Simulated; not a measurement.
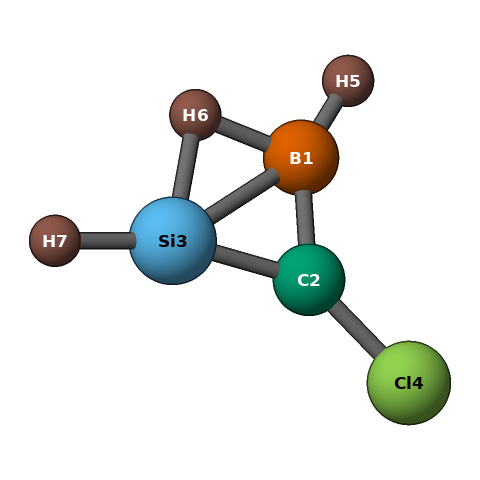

The questions are on Mulliken charges. The species has charge +1 and is a spin singlet. The computed structure is the end point of a PBE0-D4/def2-TZVP optimisation. No frequency run is at hand to confirm it as a minimum. Method: RKS PBE0-D4/def2-TZVP.

List the Mulliken charges.

| atom | value (e) |
| --- | --- |
| B1 | 0.02 |
| C2 | 0.03 |
| Si3 | 0.31 |
| Cl4 | 0.14 |
| H5 | 0.17 |
| H6 | 0.19 |
| H7 | 0.16 |

Mulliken values depend strongly on the basis set and can even reverse the polarity of a bond.

Cost: the PBE0-D4/def2-TZVP run behind this (7 atoms in its input) took 24 s of wall time on 2 threads of Arm Neoverse V2. The host was shared, so the time is rough. The program was a development build.
